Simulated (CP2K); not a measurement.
# NaCl (SMILES [Na][Cl]): HF/STO-3G

What is the vertical electron affinity of NaCl at HF/STO-3G? 

Program for the calculation: CP2K 2026.2.

## (1) The system as given

NaCl has 2 atoms, charge 0, and is taken as a singlet. SMILES: `[Na][Cl]`. The coordinates come from a PBE0-D4/def2-TZVP relaxation.

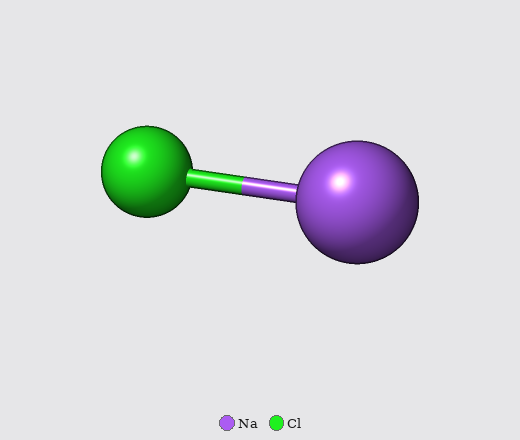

Viewed from a chosen angle; sodium purple, chlorine green.

## (2) The energy at HF/STO-3G

File gas.inp:

```
&GLOBAL
   PROJECT gas
   RUN_TYPE ENERGY
   PRINT_LEVEL MEDIUM
&END GLOBAL

&FORCE_EVAL
   METHOD QS
   &DFT
      BASIS_SET_FILE_NAME ./sto_3g.basis
      POTENTIAL_FILE_NAME POTENTIAL
      ! Quickstep
      &QS
         METHOD GAPW
         EPS_DEFAULT 1.0E-10
      &END QS
      &MGRID
         CUTOFF 280
         REL_CUTOFF 50
         NGRIDS 4
      &END MGRID
      &POISSON
         PERIODIC NONE
         POISSON_SOLVER WAVELET
      &END POISSON
      &SCF
         SCF_GUESS ATOMIC
         EPS_SCF 1.0E-07
         MAX_SCF 100
         ADDED_MOS 5
         &DIAGONALIZATION
            ALGORITHM STANDARD
         &END DIAGONALIZATION
         &MIXING
            METHOD DIRECT_P_MIXING
            ALPHA 0.4
         &END MIXING
      &END SCF
      ! exchange and correlation
      &XC
         &XC_FUNCTIONAL NONE
         &END XC_FUNCTIONAL
         ! exact exchange
         &HF
            FRACTION 1
            &SCREENING
               EPS_SCHWARZ 1.0E-10
            &END SCREENING
            &MEMORY
               MAX_MEMORY 1050
            &END MEMORY
         &END HF
      &END XC
      ! extra output
      &PRINT
         &MOMENTS
            PERIODIC F
            REFERENCE COM
            MAX_MOMENT 1
         &END MOMENTS
         &MO ON
            ENERGIES T
            OCCUPATION_NUMBERS T
            NDIGITS 6
            &EACH
               QS_SCF 0
            &END EACH
            ADD_LAST NUMERIC
         &END MO
         &LOWDIN ON
         &END LOWDIN
         &HIRSHFELD OFF
         &END HIRSHFELD
         &MO_MOLDEN ON
            NDIGITS 8
         &END MO_MOLDEN
      &END PRINT
   &END DFT
   ! structure
   &SUBSYS
      ! box in angstrom
      &CELL
         ABC 14.4 14.4 14.4
         PERIODIC NONE
      &END CELL
      &COORD
         Na    -0.989600     0.304100    -0.517000
         Cl     1.019100    -0.364200     0.521000
      &END COORD
      &TOPOLOGY
         &CENTER_COORDINATES
         &END CENTER_COORDINATES
      &END TOPOLOGY
      &KIND Na
         BASIS_SET STO-3G
         POTENTIAL ALL
         LEBEDEV_GRID 194
         RADIAL_GRID 100
      &END KIND
      &KIND Cl
         BASIS_SET STO-3G
         POTENTIAL ALL
         LEBEDEV_GRID 194
         RADIAL_GRID 100
      &END KIND
   &END SUBSYS
&END FORCE_EVAL
```

On the command line:

```bash
$ OMP_NUM_THREADS=1 cp2k.psmp -i gas.inp -o gas.out
```

What it wrote:

```text
CP2K| version string:                                       CP2K version 2026.2
[...]
 GLOBAL| Method name                                                        CP2K
[...]
 GLOBAL| Run type                                                         ENERGY
[...]
 *** WARNING in qs_environment.F:2210 :: More added MOs requested than     ***
 *** available. The full set of unoccupied MOs will be used. Use           ***
 *** 'ADDED_MOS -1' to always use all available MOs and to get rid of this ***
[...]
 DFT| Spin restricted Kohn-Sham (RKS) calculation                            RKS
 DFT| Multiplicity                                                             1
[...]
 DFT| Charge                                                                   0
[...]
 QS| Method:                                                                GAPW
[...]
 QS| Density cutoff [a.u.]:                                                140.0
[...]
 QS| Relative density cutoff [a.u.]:                                        25.0
[...]
                             - Atoms:                                          2
[...]
                             - Spherical basis functions:                     18
[...]
 Number of electrons:                                                         28
[...]
     1 P_Mix/Diag. 0.40E+00    2.1     1.24842404      -613.9423574263 -6.14E+02
[...]
    14 DIIS/Diag.  0.46E-07    1.3     0.00000002      -614.5243651623 -2.27E-13
  *** SCF run converged in    14 steps ***
[...]
  Overlap energy of the core charge distribution:               0.00000000000000
  Self energy of the core charge distribution:               -337.41734791938950
  Core Hamiltonian energy:                                   -285.11257150920585
  Hartree energy:                                              48.76734077168310
  Exchange-correlation energy:                                  0.00000000000000
  Hartree-Fock Exchange energy:                               -41.81048826135584
[...]
                     Mulliken Population Analysis
 #  Atom  Element  Kind  Atomic population                           Net charge
       1     Na       1         10.195731                              0.804269
       2     Cl       2         17.804269                             -0.804269
 # Total charge                             28.000000                 -0.000000
[...]
  Dipole moment [Debye]
    X= -0.8366119E+01 Y=  0.2783431E+01 Z= -0.4323210E+01  Total=      9.8198558
 ENERGY| Total FORCE_EVAL ( QS ) energy [hartree]           -614.524365162326831
[...]
```

Wall time 22 s (1 thread of Arm Neoverse V2, shared host); peak memory 1.1 GiB.

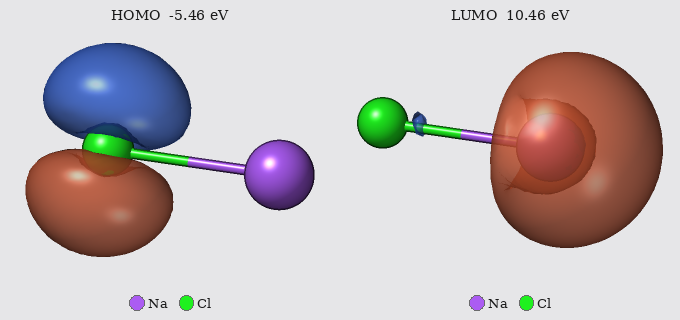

Frontier orbitals of this run, surfaces at ±0.2 Å^-3/2.

## (3) The doublet anion, same level

File mol.inp:

```
&global
  project_name mol
  run_type ENERGY
  print_level MEDIUM
&end global
&force_eval
  method Quickstep
  &dft
    basis_set_file_name ./sto_3g.basis
    potential_file_name POTENTIAL
    charge -1
    multiplicity 2
    uks T
    &qs
      method GAPW
      eps_default 1.0E-10
    &end qs
    &mgrid
      cutoff 280
      rel_cutoff 50
      ngrids 4
    &end mgrid
    &poisson
      periodic NONE
      poisson_solver WAVELET
    &end poisson
    &scf
      scf_guess ATOMIC
      eps_scf 1.0E-06
      max_scf 50
      &ot
        minimizer CG
        preconditioner FULL_ALL
      &end ot
      &outer_scf
        eps_scf 1.0E-06
        max_scf 5
      &end outer_scf
    &end scf
    &xc
      &xc_functional NONE
      &end xc_functional
      &hf
        fraction 1
        &screening
          eps_schwarz 1.0E-10
        &end screening
        &memory
          max_memory 1050
        &end memory
      &end hf
    &end xc
    &print
      &moments
        periodic F
        reference COM
        max_moment 1
      &end moments
      &mo_cubes
        nlumo 3
        nhomo -1
        write_cube F
      &end mo_cubes
      &lowdin ON
      &end lowdin
      &hirshfeld OFF
      &end hirshfeld
      &mo_molden ON
        ndigits 8
        nlumo 3
      &end mo_molden
    &end print
  &end dft
  &subsys
    &cell
      abc 14.4 14.4 14.4
      periodic NONE
    &end cell
    &coord
      UNIT bohr
      Na    -1.8700730     0.5746657    -0.9769884
      Cl     1.9258199    -0.6882383     0.9845473
    &end coord
    &topology
      &center_coordinates
      &end center_coordinates
    &end topology
    &kind Na
      basis_set STO-3G
      potential ALL
      lebedev_grid 194
      radial_grid 100
    &end kind
    &kind Cl
      basis_set STO-3G
      potential ALL
      lebedev_grid 194
      radial_grid 100
    &end kind
  &end subsys
&end force_eval
```

On the command line:

```bash
$ OMP_NUM_THREADS=1 cp2k.psmp -i mol.inp -o mol.out
```

What it wrote:

```text
CP2K| version string:                                       CP2K version 2026.2
[...]
 GLOBAL| Method name                                                        CP2K
[...]
 GLOBAL| Run type                                                         ENERGY
[...]
 DFT| Spin unrestricted (spin-polarized) Kohn-Sham calculation               UKS
 DFT| Multiplicity                                                             2
[...]
 DFT| Charge                                                                  -1
[...]
 QS| Method:                                                                GAPW
[...]
 QS| Density cutoff [a.u.]:                                                140.0
[...]
 QS| Relative density cutoff [a.u.]:                                        25.0
[...]
                             - Atoms:                                          2
[...]
                             - Spherical basis functions:                     18
[...]
 Number of electrons:                                                         15
[...]
     1 OT CG       0.15E+00    2.2     0.11716931      -612.6004457516 -6.13E+02
[...]
    15 OT CG       0.26E+00    1.8     0.00000062      -614.1526711116 -1.04E-10
  *** SCF run converged in    15 steps ***
[...]
  Overlap energy of the core charge distribution:               0.00000000000000
  Self energy of the core charge distribution:               -337.41734791938950
  Core Hamiltonian energy:                                   -284.18777667098669
  Hartree energy:                                              48.37532087262900
  Exchange-correlation energy:                                  0.00000000000000
  Hartree-Fock Exchange energy:                               -42.14643578745374
[...]
                     Mulliken Population Analysis
 #  Atom  Element  Kind  Atomic population (alpha,beta) Net charge  Spin moment
       1     Na       1         6.041553     5.057705    -0.099258     0.983848
       2     Cl       2         8.958447     8.942295    -0.900742     0.016152
 # Total charge and spin       15.000000    14.000000    -1.000000     1.000000
[...]
  Dipole moment [Debye]
    X= -0.1788399E+01 Y=  0.5950092E+00 Z= -0.9241603E+00  Total=      2.0991616
[...]
 HOMO - LUMO gap [eV] :   21.609601
 ENERGY| Total FORCE_EVAL ( QS ) energy [hartree]           -614.152671111622340
[...]
```

Wall time 47 s (1 thread of Arm Neoverse V2, shared host); peak memory 1.1 GiB.

## (4) Results

Level: HF/STO-3G.

```
                                         quantity          value
                       singlet NaCl: total energy  -614.52437 Eh
                      singlet NaCl: dipole moment         9.82 D
                        singlet NaCl: HOMO energy       -5.46 eV
                        singlet NaCl: LUMO energy       10.46 eV
                      singlet NaCl: HOMO–LUMO gap       15.92 eV
                      doublet anion: total energy  -614.15267 Eh
doublet anion: HOMO energy (highest over α and β)        9.78 eV
 doublet anion: LUMO energy (lowest over α and β)       21.95 eV
                              doublet anion: ⟨S²⟩          0.750
vertical electron affinity (to the doublet anion)     -10.114 eV
```

**Reading.** The anion lies 10.11 eV (976 kJ/mol) above the neutral: the electron isn't bound at this level, and such a value depends on the basis. Without diffuse functions anions come out too high. Hartree–Fock misses the correlation that binds many anions. In a minimal basis such a difference can be off by several eV, whatever the method. The HOMO (doublet anion) lies at positive energy, 9.78 eV: the electron is unbound at this level or held by a compact basis; values depend on the basis.
